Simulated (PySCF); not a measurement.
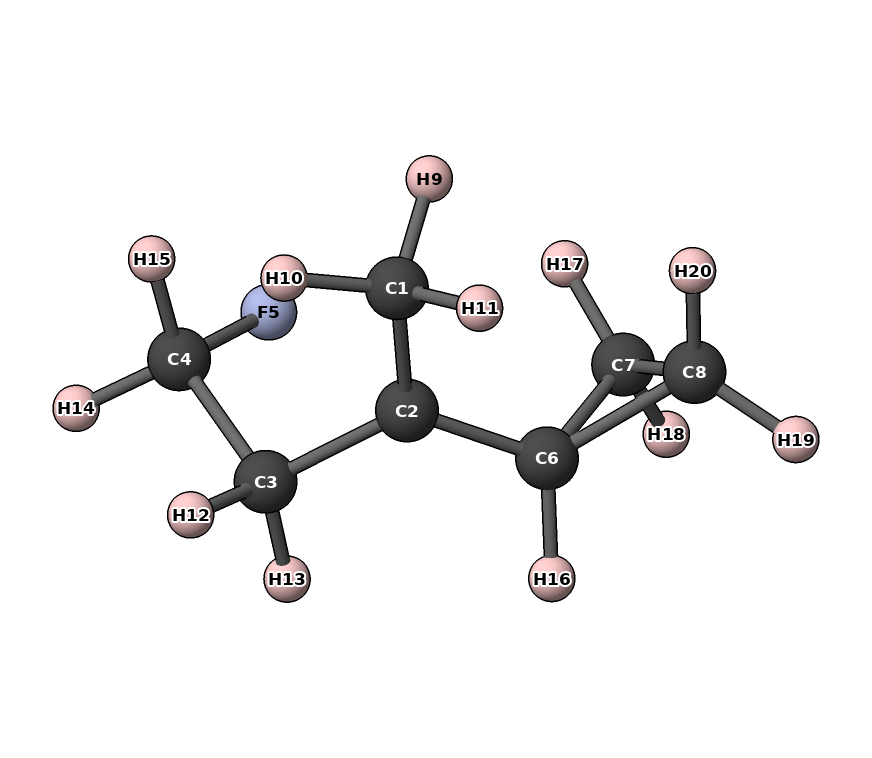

The questions are on isotropic NMR shieldings of the C atoms. The species has charge +1 and is a spin singlet. Geometry: an image of a reaction path computed with GFN2-xTB, not a minimum. Method: GIAO PBE0/pcSseg-1 NMR shielding, non-relativistic, gas phase (PySCF 2.14.0).

Give the isotropic NMR shieldings of the C atoms atom by atom.

```csv
atom,σ (ppm)
C1,148.0
C2,−139.3
C3,120.2
C4,97.8
C6,126.6
C7,124.7
C8,153.3
```

Cost: the PBE0/pcSseg-1 NMR shielding run behind this (20 atoms in its input) needed 37 s of wall time on one thread of Intel Xeon Platinum 8259CL, with a peak memory of 0.9 GiB. The host was shared, so the time is rough.
